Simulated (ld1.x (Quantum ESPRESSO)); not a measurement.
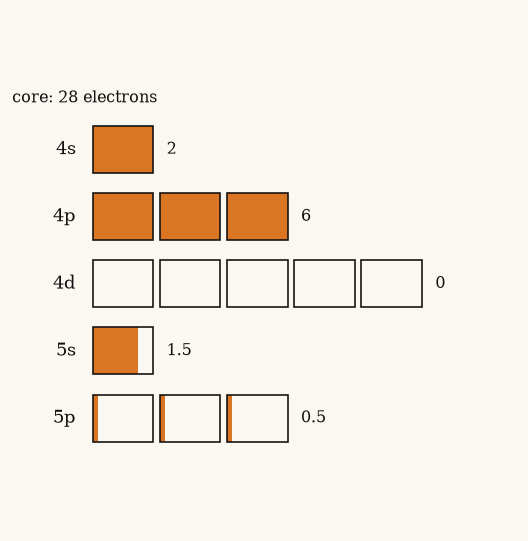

The valence shells of the reference configuration: a box for each of the 2l + 1 orbitals, shaded by the share of the shell that is filled, with the electron count at the right.

**Pseudopotential generation: Sr (part 1 of 2)**

System: strontium (Sr, Z = 38), core [Ar] 3d10, reference valence 4s2 4p6 4d0 5s1.5 5p0.5, valence charge 10.
Method: PAW potential, LDA (PZ), scalar-relativistic, made with ld1.x (Quantum ESPRESSO) 7.5.

### Log
```
     Program LD1 v.7.5
     --------------------------- All-electron run ----------------------------

     Sr
     scalar relativistic calculation

     atomic number is 38.00
     dft =PZ   lsd =0 sic =0 latt =0  beta=0.20 tr2=1.0E-14
     Exchange-correlation= PZ
                           (   1   1   0   0   0   0   0)
     mesh =1221 r(mesh) = 100.72700 a.u. xmin = -7.00 dx = 0.01250
     1 Ry =  13.60569312 eV, c = 137.03599908

     n l     nl                  e(Ry)          e(Ha)          e(eV)
     1 0     1S 1( 2.00)     -1169.6293      -584.8147    -15913.6174
     2 0     2S 1( 2.00)      -158.4523       -79.2261     -2155.8533
     2 1     2P 1( 6.00)      -140.9216       -70.4608     -1917.3361
     3 0     3S 1( 2.00)       -24.5045       -12.2522      -333.4000
     3 1     3P 1( 6.00)       -18.8482        -9.4241      -256.4425
     4 0     4S 1( 2.00)        -3.0570        -1.5285       -41.5929
     4 1     4P 1( 6.00)        -1.7289        -0.8644       -23.5225
     3 2     3D 1(10.00)        -9.4760        -4.7380      -128.9277
     4 2     4D 1( 0.00)        -0.1380        -0.0690        -1.8782
     5 0     5S 1( 1.50)        -0.2945        -0.1472        -4.0064
     5 1     5P 1( 0.50)        -0.1188        -0.0594        -1.6167

     final scf error:  9.4E-15 reached in  29 iterations

     Etot =   -6351.542004 Ry,   -3175.771002 Ha,  -86417.131367 eV

     Ekin =    6511.353586 Ry,    3255.676793 Ha,   88591.478701 eV
     Encl =  -15302.373097 Ry,   -7651.186548 Ha, -208199.392410 eV
     Eh   =    2641.820567 Ry,    1320.910284 Ha,   35943.799922 eV
     Exc  =    -202.343060 Ry,    -101.171530 Ha,   -2753.017580 eV

     normalization and overlap integrals

     s(1S/1S) =  1.000000  <r> =   0.0392  <r2> =    0.0021  r(max) =   0.0257
     s(2S/2S) =  1.000000  <r> =   0.1727  <r2> =    0.0352  r(max) =   0.1459
     s(2P/2P) =  1.000000  <r> =   0.1505  <r2> =    0.0277  r(max) =   0.1165
     s(3S/3S) =  1.000000  <r> =   0.4931  <r2> =    0.2792  r(max) =   0.4382
     s(3P/3P) =  1.000000  <r> =   0.4992  <r2> =    0.2911  r(max) =   0.4328
     s(4S/4S) =  1.000000  <r> =   1.3552  <r2> =    2.0905  r(max) =   1.1911
     s(4P/4P) =  1.000000  <r> =   1.5672  <r2> =    2.8362  r(max) =   1.3164
     s(3D/3D) =  1.000000  <r> =   0.4986  <r2> =    0.3033  r(max) =   0.3772
     s(4D/4D) =  1.000000  <r> =   3.3032  <r2> =   14.0162  r(max) =   2.1168
     s(5S/5S) =  1.000000  <r> =   4.2202  <r2> =   20.3226  r(max) =   3.5784
     s(5P/5P) =  1.000000  <r> =   5.7613  <r2> =   38.1756  r(max) =   4.7703

     ------------------------ End of All-electron run ------------------------

     --------------------- Generating PAW atomic setup --------------------

      Generating local potential from pseudized AE potential:
      Matching radius rcloc =   1.8000
      Enforcing V''(0)=0 (lloc=-2)

      Local pseudo, rcloc= 1.799 Estimated cut-off energy=     9.68 Ry

      Computing core charge for nlcc:

       r > 2.37 : true rho core
      Core charge pseudized with two Bessel functions
      Integrated core pseudo-charge :   0.03
      Wfc-us  4S rcutus= 1.845  Estimated cut-off energy=    15.28 Ry
      Wfc-us  5S rcutus= 1.845  Estimated cut-off energy=    28.32 Ry
      Wfc-us  4P rcutus= 2.429  Estimated cut-off energy=    14.28 Ry
      Wfc-us  5P rcutus= 2.429  Estimated cut-off energy=    26.34 Ry
      Wfc-us  4D rcutus= 2.684  Estimated cut-off energy=    15.61 Ry
      Wfc-us  4D rcutus= 2.684  Estimated cut-off energy=    14.73 Ry

     Required augmentation: BESSEL   radius:    1.800000
     Suggested rho cutoff for augmentation:  29.91 Ry

     Estimated PAW energy = -252.561434 Ryd

     The PAW screened D coefficients
     2.74184     0.82704     0.00000     0.00000     0.00000     0.00000
     0.82704     0.24510     0.00000     0.00000     0.00000     0.00000
     0.00000     0.00000    -0.39387     0.12619     0.00000     0.00000
     0.00000     0.00000     0.12619    -0.01281     0.00000     0.00000
     0.00000     0.00000     0.00000     0.00000    -0.06494     0.00292
     0.00000     0.00000     0.00000     0.00000     0.00292     0.45134

     The PAW descreened D coefficients (US)
     0.29280     0.02394     0.00000     0.00000     0.00000     0.00000
     0.02394    -0.02485     0.00000     0.00000     0.00000     0.00000
     0.00000     0.00000     0.86887    -0.26050     0.00000     0.00000
     0.00000     0.00000    -0.26050    -0.36815     0.00000     0.00000
     0.00000     0.00000     0.00000     0.00000     0.39622     0.97529
     0.00000     0.00000     0.00000     0.00000     0.97529     1.48010

     ------------------- End of pseudopotential generation -------------------

     --------------------------- All-electron run ----------------------------

     Sr
     scalar relativistic calculation

     atomic number is 38.00
     dft = SLA  PZ   NOGX NOGC   lsd =0 sic =0 latt =0  beta=0.20 tr2=1.0E-14
     Exchange-correlation=  SLA  PZ   NOGX NOGC
                           (   1   1   0   0   0   0   0)
     mesh =1221 r(mesh) = 100.72700 a.u. xmin = -7.00 dx = 0.01250
     1 Ry =  13.60569312 eV, c = 137.03599908

     n l     nl                  e(Ry)          e(Ha)          e(eV)
     1 0     1S 1( 2.00)     -1169.6293      -584.8147    -15913.6174
     2 0     2S 1( 2.00)      -158.4523       -79.2261     -2155.8533
     2 1     2P 1( 6.00)      -140.9216       -70.4608     -1917.3361
     3 0     3S 1( 2.00)       -24.5045       -12.2522      -333.4000
     3 1     3P 1( 6.00)       -18.8482        -9.4241      -256.4425
     4 0     4S 1( 2.00)        -3.0570        -1.5285       -41.5929
     4 1     4P 1( 6.00)        -1.7289        -0.8644       -23.5225
     3 2     3D 1(10.00)        -9.4760        -4.7380      -128.9277
     4 2     4D 1( 0.00)        -0.1380        -0.0690        -1.8782
     5 0     5S 1( 1.50)        -0.2945        -0.1472        -4.0064
     5 1     5P 1( 0.50)        -0.1188        -0.0594        -1.6167

     final scf error:  9.4E-15 reached in  29 iterations

     Etot =   -6351.542004 Ry,   -3175.771002 Ha,  -86417.131367 eV

     Ekin =    6511.353586 Ry,    3255.676793 Ha,   88591.478701 eV
     Encl =  -15302.373097 Ry,   -7651.186548 Ha, -208199.392410 eV
     Eh   =    2641.820567 Ry,    1320.910284 Ha,   35943.799922 eV
     Exc  =    -202.343060 Ry,    -101.171530 Ha,   -2753.017580 eV

     normalization and overlap integrals

     s(1S/1S) =  1.000000  <r> =   0.0392  <r2> =    0.0021  r(max) =   0.0257
     s(2S/2S) =  1.000000  <r> =   0.1727  <r2> =    0.0352  r(max) =   0.1459
     s(2P/2P) =  1.000000  <r> =   0.1505  <r2> =    0.0277  r(max) =   0.1165
     s(3S/3S) =  1.000000  <r> =   0.4931  <r2> =    0.2792  r(max) =   0.4382
     s(3P/3P) =  1.000000  <r> =   0.4992  <r2> =    0.2911  r(max) =   0.4328
     s(4S/4S) =  1.000000  <r> =   1.3552  <r2> =    2.0905  r(max) =   1.1911
     s(4P/4P) =  1.000000  <r> =   1.5672  <r2> =    2.8362  r(max) =   1.3164
     s(3D/3D) =  1.000000  <r> =   0.4986  <r2> =    0.3033  r(max) =   0.3772
     s(4D/4D) =  1.000000  <r> =   3.3032  <r2> =   14.0162  r(max) =   2.1168
     s(5S/5S) =  1.000000  <r> =   4.2202  <r2> =   20.3226  r(max) =   3.5784
     s(5P/5P) =  1.000000  <r> =   5.7613  <r2> =   38.1756  r(max) =   4.7703

     ------------------------ End of All-electron run ------------------------

     Computing logarithmic derivative in   2.94817
     Computing logarithmic derivative in   2.94817
     Computing the partial wave expansion
     R is outside the sphere for l=    0 j= 0.00
     R is outside the sphere for l=    0 j= 0.00
     R is outside the sphere for l=    1 j= 0.00
     R is outside the sphere for l=    1 j= 0.00
     R is outside the sphere for l=    2 j= 0.00
     R is outside the sphere for l=    2 j= 0.00

     ---------------------- Testing the pseudopotential ----------------------

     Sr
     scalar relativistic calculation

     atomic number is 38.00   valence charge is 10.00
     dft = SLA  PZ   NOGX NOGC   lsd =0 sic =0 latt =0  beta=0.20 tr2=1.0E-14
     mesh =1221 r(mesh) = 100.72700 xmin = -7.00 dx = 0.01250

     n l     nl             e AE (Ry)        e PS (Ry)    De AE-PS (Ry)
     1 0     4S   1( 2.00)       -3.05702       -3.05699       -0.00003
     2 1     4P   1( 6.00)       -1.72887       -1.72885       -0.00003
     3 2     4D   1( 0.00)       -0.13804       -0.13803       -0.00001
     2 0     5S   1( 1.50)       -0.29446       -0.29446       -0.00001
     3 1     5P   1( 0.50)       -0.11882       -0.11882       -0.00000

     eps = 8.6E-15  iter =  5

     Etot =   -6351.542004 Ry,   -3175.771002 Ha,  -86417.131367 eV
     Etotps =  -252.561427 Ry,    -126.280714 Ha,   -3436.273275 eV

     Ekin =      94.773018 Ry,      47.386509 Ha,    1289.452602 eV
     Encl =    -192.095484 Ry,     -96.047742 Ha,   -2613.592203 eV
     Ehrt =      47.104170 Ry,      23.552085 Ha,     640.884888 eV
     Ecxc =    -202.343132 Ry,    -101.171566 Ha,   -2753.018563 eV
     (Ecc =      -0.006496 Ry,      -0.003248 Ha,      -0.088389 eV)

     ---------------------- End of pseudopotential test ----------------------
```

### Output of the test run (extracts)
```
     ---------------------- Testing the pseudopotential ----------------------

     Sr
     scalar relativistic calculation

     atomic number is 38.00   valence charge is 10.00
     dft =SLA  PZ   NOGX NOGC   lsd =0 sic =0 latt =0  beta=0.20 tr2=1.0E-14
     mesh =1221 r(mesh) = 100.72700 xmin = -7.00 dx = 0.01250

     n l     nl             e AE (Ry)        e PS (Ry)    De AE-PS (Ry)
     1 0     4S   1( 2.00)       -3.05702       -3.05699       -0.00003
     2 1     4P   1( 6.00)       -1.72887       -1.72885       -0.00003
     3 2     4D   1( 0.00)       -0.13804       -0.13803       -0.00001
     2 0     5S   1( 1.50)       -0.29446       -0.29446       -0.00001
     3 1     5P   1( 0.50)       -0.11882       -0.11882       -0.00000

     eps = 8.6E-15  iter =  5

     Etot =   -6351.542004 Ry,   -3175.771002 Ha,  -86417.131367 eV
     Etotps =  -252.561427 Ry,    -126.280714 Ha,   -3436.273275 eV

     Ekin =      94.773018 Ry,      47.386509 Ha,    1289.452602 eV
     Encl =    -192.095484 Ry,     -96.047742 Ha,   -2613.592203 eV
     Ehrt =      47.104170 Ry,      23.552085 Ha,     640.884888 eV
     Ecxc =    -202.343132 Ry,    -101.171566 Ha,   -2753.018563 eV
     (Ecc =      -0.006496 Ry,      -0.003248 Ha,      -0.088389 eV)

     ---------------------- End of pseudopotential test ----------------------

     ---------------------- Testing the pseudopotential ----------------------

     Sr
     scalar relativistic calculation

     atomic number is 38.00   valence charge is 10.00
     dft =SLA  PZ   NOGX NOGC   lsd =0 sic =0 latt =0  beta=0.20 tr2=1.0E-14
     mesh =1221 r(mesh) = 100.72700 xmin = -7.00 dx = 0.01250

     n l     nl             e AE (Ry)        e PS (Ry)    De AE-PS (Ry)
     1 0     4S   1( 2.00)       -3.00688       -3.00710        0.00022
     2 1     4P   1( 6.00)       -1.67977       -1.67982        0.00005
     3 2     4D   1( 0.00)       -0.10328       -0.10326       -0.00002
     2 0     5S   1( 2.00)       -0.26795       -0.26795        0.00000
     3 1     5P   1( 0.00)       -0.09705       -0.09704       -0.00001

     eps = 2.9E-15  iter =  7

     Etot =   -6351.628563 Ry,   -3175.814281 Ha,  -86418.309059 eV
     Etotps =  -252.647993 Ry,    -126.323996 Ha,   -3437.451058 eV
     dEtot_ae =      -0.086559 Ry
     dEtot_ps =      -0.086565 Ry,   Delta E=       0.000007 Ry

     Ekin =      94.870078 Ry,      47.435039 Ha,    1290.773166 eV
     Encl =    -192.691953 Ry,     -96.345977 Ha,   -2621.707583 eV
     Ehrt =      47.562439 Ry,      23.781219 Ha,     647.119948 eV
     Ecxc =    -202.388556 Ry,    -101.194278 Ha,   -2753.636589 eV
     (Ecc =      -0.006496 Ry,      -0.003248 Ha,      -0.088389 eV)

     ---------------------- End of pseudopotential test ----------------------

     ---------------------- Testing the pseudopotential ----------------------

     Sr
     scalar relativistic calculation

     atomic number is 38.00   valence charge is 10.00
     dft =SLA  PZ   NOGX NOGC   lsd =0 sic =0 latt =0  beta=0.20 tr2=1.0E-14
     mesh =1221 r(mesh) = 100.72700 xmin = -7.00 dx = 0.01250

     n l     nl             e AE (Ry)        e PS (Ry)    De AE-PS (Ry)
     1 0     4S   1( 2.00)       -3.47808       -3.47810        0.00002
     2 1     4P   1( 6.00)       -2.14742       -2.14742        0.00000
     3 2     4D   1( 0.00)       -0.51418       -0.51418       -0.00001
     2 0     5S   1( 1.00)       -0.63115       -0.63114       -0.00002
     3 1     5P   1( 0.00)       -0.40844       -0.40857        0.00013

     eps = 9.6E-16  iter =  8

     Etot =   -6351.182909 Ry,   -3175.591455 Ha,  -86412.245632 eV
     Etotps =  -252.202313 Ry,    -126.101157 Ha,   -3431.387278 eV
     dEtot_ae =       0.359095 Ry
     dEtot_ps =       0.359114 Ry,   Delta E=      -0.000019 Ry

     Ekin =      94.372216 Ry,      47.186108 Ha,    1283.999404 eV
     Encl =    -187.682301 Ry,     -93.841150 Ha,   -2553.547785 eV
     Ehrt =      43.184589 Ry,      21.592294 Ha,     587.556260 eV
     Ecxc =    -202.076817 Ry,    -101.038408 Ha,   -2749.395157 eV
     (Ecc =      -0.006496 Ry,      -0.003248 Ha,      -0.088389 eV)

     ---------------------- End of pseudopotential test ----------------------

     ---------------------- Testing the pseudopotential ----------------------

     Sr
     scalar relativistic calculation

     atomic number is 38.00   valence charge is 10.00
     dft =SLA  PZ   NOGX NOGC   lsd =0 sic =0 latt =0  beta=0.20 tr2=1.0E-14
     mesh =1221 r(mesh) = 100.72700 xmin = -7.00 dx = 0.01250

     n l     nl             e AE (Ry)        e PS (Ry)    De AE-PS (Ry)
     1 0     4S   1( 2.00)       -4.03178       -4.03160       -0.00018
     2 1     4P   1( 6.00)       -2.69398       -2.69397       -0.00001
     3 2     4D   1( 0.00)       -0.98484       -0.98505        0.00022
     2 0     5S   1( 0.00)       -0.99654       -0.99654       -0.00000
     3 1     5P   1( 0.00)       -0.71099       -0.71375        0.00276

     eps = 9.2E-15  iter =  9

     Etot =   -6350.361125 Ry,   -3175.180562 Ha,  -86401.064681 eV
     Etotps =  -251.380494 Ry,    -125.690247 Ha,   -3420.205861 eV
     dEtot_ae =       1.180880 Ry
     dEtot_ps =       1.180933 Ry,   Delta E=      -0.000054 Ry

     Ekin =      93.436927 Ry,      46.718463 Ha,    1271.274152 eV
     Encl =    -181.584766 Ry,     -90.792383 Ha,   -2470.586596 eV
     Ehrt =      38.517307 Ry,      19.258653 Ha,     524.054654 eV
     Ecxc =    -201.749962 Ry,    -100.874981 Ha,   -2744.948069 eV
     (Ecc =      -0.006496 Ry,      -0.003248 Ha,      -0.088389 eV)

     ---------------------- End of pseudopotential test ----------------------

     ---------------------- Testing the pseudopotential ----------------------

     Sr
     scalar relativistic calculation

     atomic number is 38.00   valence charge is 10.00
     dft =SLA  PZ   NOGX NOGC   lsd =0 sic =0 latt =0  beta=0.20 tr2=1.0E-14
     mesh =1221 r(mesh) = 100.72700 xmin = -7.00 dx = 0.01250

     n l     nl             e AE (Ry)        e PS (Ry)    De AE-PS (Ry)
     1 0     4S   1( 1.00)       -3.93305       -3.93211       -0.00094
     2 1     4P   1( 6.00)       -2.55509       -2.55696        0.00186
     3 2     4D   1( 0.00)       -0.75473       -0.75515        0.00041
     2 0     5S   1( 2.00)       -0.75211       -0.75180       -0.00031
     3 1     5P   1( 0.00)       -0.48953       -0.50036        0.01083  !

     eps = 9.1E-15  iter = 12

     Etot =   -6348.169159 Ry,   -3174.084580 Ha,  -86371.241472 eV
     Etotps =  -249.187805 Ry,    -124.593903 Ha,   -3390.372806 eV
     dEtot_ae =       3.372845 Ry
     dEtot_ps =       3.373622 Ry,   Delta E=      -0.000777 Ry

     Ekin =      88.733776 Ry,      44.366888 Ha,    1207.284523 eV
     Encl =    -176.386083 Ry,     -88.193042 Ha,   -2399.854918 eV
     Ehrt =      39.715355 Ry,      19.857678 Ha,     540.354934 eV
     Ecxc =    -201.250853 Ry,    -100.625426 Ha,   -2738.157344 eV
     (Ecc =      -0.006496 Ry,      -0.003248 Ha,      -0.088389 eV)

     ---------------------- End of pseudopotential test ----------------------

     ---------------------- Testing the pseudopotential ----------------------

     Sr
     scalar relativistic calculation

     atomic number is 38.00   valence charge is 10.00
     dft =SLA  PZ   NOGX NOGC   lsd =0 sic =0 latt =0  beta=0.20 tr2=1.0E-14
     mesh =1221 r(mesh) = 100.72700 xmin = -7.00 dx = 0.01250

     n l     nl             e AE (Ry)        e PS (Ry)    De AE-PS (Ry)
     1 0     4S   1( 2.00)       -3.56874       -3.56451       -0.00423
     2 1     4P   1( 6.00)       -2.23532       -2.23230       -0.00302
     3 2     4D   1( 0.00)       -0.57907       -0.57754       -0.00153
     2 0     5S   1( 0.00)       -0.67706       -0.67606       -0.00100
     3 1     5P   1( 1.00)       -0.45183       -0.45164       -0.00019

     eps = 9.0E-16  iter =  9

     Etot =   -6350.959349 Ry,   -3175.479674 Ha,  -86409.203934 eV
     Etotps =  -251.979178 Ry,    -125.989589 Ha,   -3428.351371 eV
     dEtot_ae =       0.582656 Ry
     dEtot_ps =       0.582249 Ry,   Delta E=       0.000406 Ry

     Ekin =      94.094634 Ry,      47.047317 Ha,    1280.222719 eV
     Encl =    -186.513320 Ry,     -93.256660 Ha,   -2537.642993 eV
     Ehrt =      42.439312 Ry,      21.219656 Ha,     577.416257 eV
     Ecxc =    -201.999805 Ry,    -100.999902 Ha,   -2748.347354 eV
     (Ecc =      -0.006496 Ry,      -0.003248 Ha,      -0.088389 eV)

     ---------------------- End of pseudopotential test ----------------------

     ---------------------- Testing the pseudopotential ----------------------

     Sr
     scalar relativistic calculation

     atomic number is 38.00   valence charge is 10.00
     dft =SLA  PZ   NOGX NOGC   lsd =0 sic =0 latt =0  beta=0.20 tr2=1.0E-14
     mesh =1221 r(mesh) = 100.72700 xmin = -7.00 dx = 0.01250

     n l     nl             e AE (Ry)        e PS (Ry)    De AE-PS (Ry)
     1 0     4S   1( 2.00)       -2.93247       -2.93235       -0.00012
     2 1     4P   1( 6.00)       -1.61104       -1.61111        0.00007
     3 2     4D   1( 1.00)       -0.07392       -0.07399        0.00007
     2 0     5S   1( 1.00)       -0.25111       -0.25110       -0.00000
     3 1     5P   1( 0.00)       -0.09289       -0.09292        0.00003

     eps = 1.2E-15  iter = 10

     Etot =   -6351.456599 Ry,   -3175.728300 Ha,  -86415.969374 eV
     Etotps =  -252.475945 Ry,    -126.237973 Ha,   -3435.110231 eV
     dEtot_ae =       0.085405 Ry
     dEtot_ps =       0.085482 Ry,   Delta E=      -0.000077 Ry

     Ekin =      94.577928 Ry,      47.288964 Ha,    1286.798264 eV
     Encl =    -192.781481 Ry,     -96.390741 Ha,   -2622.925674 eV
     Ehrt =      48.196876 Ry,      24.098438 Ha,     655.751904 eV
     Ecxc =    -202.469268 Ry,    -101.234634 Ha,   -2754.734724 eV
     (Ecc =      -0.006496 Ry,      -0.003248 Ha,      -0.088389 eV)

     ---------------------- End of pseudopotential test ----------------------

     ---------------------- Testing the pseudopotential ----------------------

     Sr
     scalar relativistic calculation

     atomic number is 38.00   valence charge is 10.00
     dft =SLA  PZ   NOGX NOGC   lsd =0 sic =0 latt =0  beta=0.20 tr2=1.0E-14
     mesh =1221 r(mesh) = 100.72700 xmin = -7.00 dx = 0.01250

     n l     nl             e AE (Ry)        e PS (Ry)    De AE-PS (Ry)
     1 0     4S   1( 2.00)       -3.23068       -3.23081        0.00014
     2 1     4P   1( 6.00)       -1.90216       -1.90219        0.00003
     3 2     4D   1( 0.00)       -0.29834       -0.29832       -0.00002
     2 0     5S   1( 1.50)       -0.44374       -0.44374       -0.00000
     3 1     5P   1( 0.00)       -0.24635       -0.24635       -0.00000

     eps = 1.0E-15  iter =  7

     Etot =   -6351.451231 Ry,   -3175.725616 Ha,  -86415.896340 eV
     Etotps =  -252.470651 Ry,    -126.235326 Ha,   -3435.038205 eV
     dEtot_ae =       0.090773 Ry
     dEtot_ps =       0.090776 Ry,   Delta E=      -0.000003 Ry

     Ekin =      94.675265 Ry,      47.337633 Ha,    1288.122607 eV
     Encl =    -190.337778 Ry,     -95.168889 Ha,   -2589.677400 eV
     Ehrt =      45.430344 Ry,      22.715172 Ha,     618.111321 eV
     Ecxc =    -202.238483 Ry,    -101.119241 Ha,   -2751.594733 eV
     (Ecc =      -0.006496 Ry,      -0.003248 Ha,      -0.088389 eV)

     ---------------------- End of pseudopotential test ----------------------
```

(Continued in part 2.) Outcome of the run: generated, but the overlap operator is not positive, so unusable.

Time and hardware: the run behind this took 2 s of wall time on one thread (processor not recorded).
